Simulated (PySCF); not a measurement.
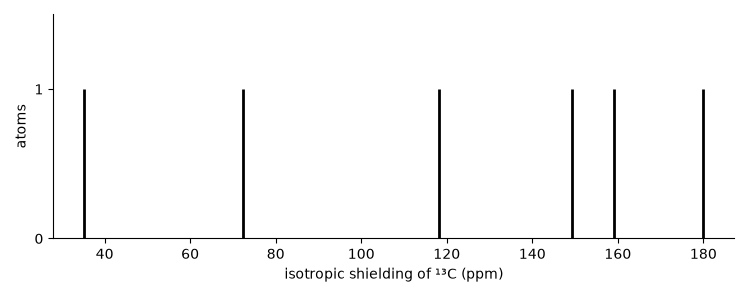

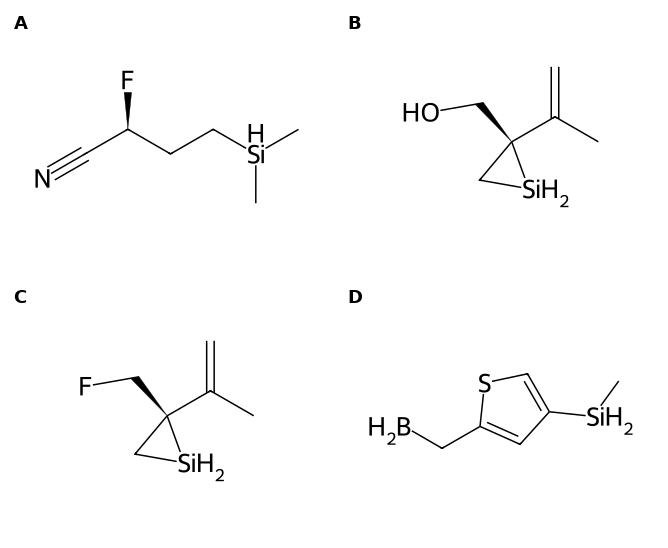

The sticks are computed shieldings of one of the molecules, for one fixed geometry (GFN2-xTB) with near-equal lines merged to their mean. Low shielding means a high chemical shift. Method: GIAO PBE0/pcSseg-1 NMR shielding, non-relativistic, gas phase (PySCF 2.14.0).

**Match the spectrum to a structure.**

B, `C=C(C)[C@@]1(CO)C[SiH2]1`. Its 6 C atoms give lines at 35.2, 72.5, 118.2, 149.3, 159.1, 180.0 ppm.

The geometry is semi-empirical. Around B, Si such bond lengths and angles can be off by a tenth of an ångström or more and by several degrees, and values that hang on the shape move with them.

Timing: 4 timed runs behind this (PBE0/pcSseg-1 NMR shielding; inputs of 19 to 21 atoms) took 70 s to 1.8 min of wall time each, on one thread of Arm Neoverse N1. The hosts were shared with other jobs.
